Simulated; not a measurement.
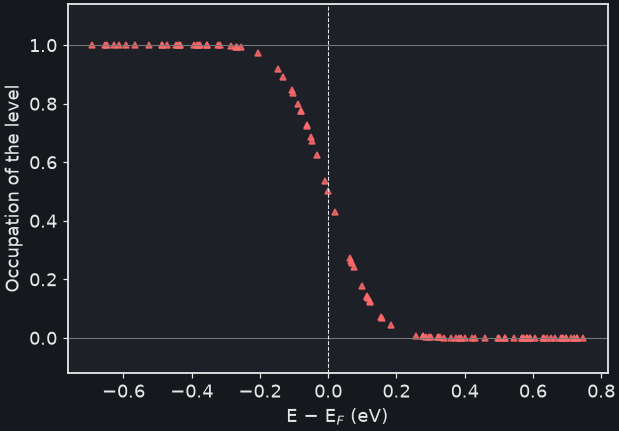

Occupations of the one-electron levels of the k mesh against their energy, from a run on CeTe, space group Fm-3m (No. 225), 2 atoms in the cell, with the program.

> Which smearing scheme was used (Fermi-Dirac, Gaussian, Methfessel-Paxton or cold), and about what width?

Gaussian smearing with a width of 0.15 eV. The occupations stay between 0 and 1 and die off fast, as an error function; the slope at the Fermi level is 1/(√π × width).

Timing: the run behind this (2 atoms in its input) took 13 s on 4 threads of Intel Xeon Platinum 8375C (Ice Lake), with a peak memory of 0.59 GiB. The host was shared, and the program was a development build.
